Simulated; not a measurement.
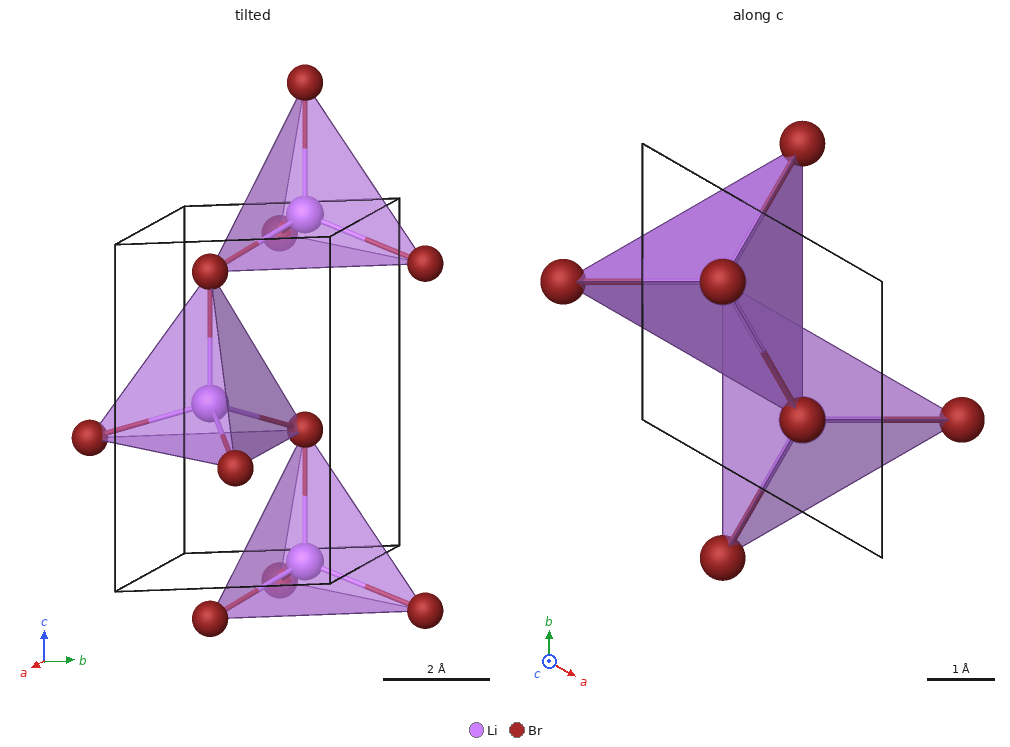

Polyhedral representation of a periodic structure, projected slightly off an axis and along the c axis. Lines trace the edges of the conventional unit cell. Some atoms of the next cells are drawn as well.

LiBr, wurtzite, space group P6_3mc (No. 186), a = 4.158 Å, b = 4.158 Å, c = 6.687 Å, α = 90.00°, β = 90.00°, γ = 120.00°. The structure comes from a structure type filled with these elements by a generator (whether the compound takes this form wasn't checked). Earlier steps of the study, as a rule a relaxation of our own, may have changed the cell and positions, so they can lie some per cent off the listed ones. A calculation with the program used it as input.

This one geometry was computed with an electronic-structure code (DFT, plane waves, PAW) at six levels of theory: dielectric-dependent PBE0 (fraction 1/eps_inf of PBE), r2SCAN, HSE06, PBE with spin-orbit coupling, LC-wPBE and PBE0. It was relaxed beforehand with r2SCAN.

> How does the band gap change with the level of theory?

PBE with spin-orbit coupling: a gap of 4.82 eV, direct; r2SCAN: a gap of 5.64 eV, direct; HSE06: a gap of 6.15 eV, direct; PBE0: a gap of 6.85 eV, direct; dielectric-dependent PBE0 (fraction 1/eps_inf of PBE): a gap of 7.70 eV, direct; LC-wPBE: a gap of 11.16 eV, direct.

> Collect the results in a table.

| level | cutoff (eV) | k-mesh of the run's cell | gap (eV) | pressure (GPa) |
| --- | --- | --- | --- | --- |
| dielectric-dependent PBE0 (fraction 1/eps_inf of PBE) | 420 | 6×6×4 | 7.70 | -0.1 |
| r2SCAN | 500 | 12×12×4 | 5.64 | 0.0 |
| HSE06 | 420 | 6×6×4 | 6.15 | 0.1 |
| PBE with spin-orbit coupling | 420 | 12×12×4 | 4.82 | 0.5 |
| LC-wPBE | 420 | 6×6×4 | 11.16 | -0.3 |
| PBE0 | 420 | 6×6×4 | 6.85 | 0.1 |

Gaps are taken on the k-mesh or band path of each run.

Timing: 6 timed runs behind this (inputs of 4 atoms) took 11 s to 1.7 min of wall time each (median 65 s), on 2 threads of Arm Neoverse V2. For example: r2SCAN single point, 11 s; LC-wPBE single point, 52 s; PBE0 single point, 78 s; HSE06 single point, 78 s. Launch command: `dft run input.yaml --threads 2 --pin off --max-ram 2211MiB --backend cpu --events-out ev --progress --plain --runs-dir out`. This isn't a like-for-like benchmark. The hosts were shared with other jobs. The program was a development build.
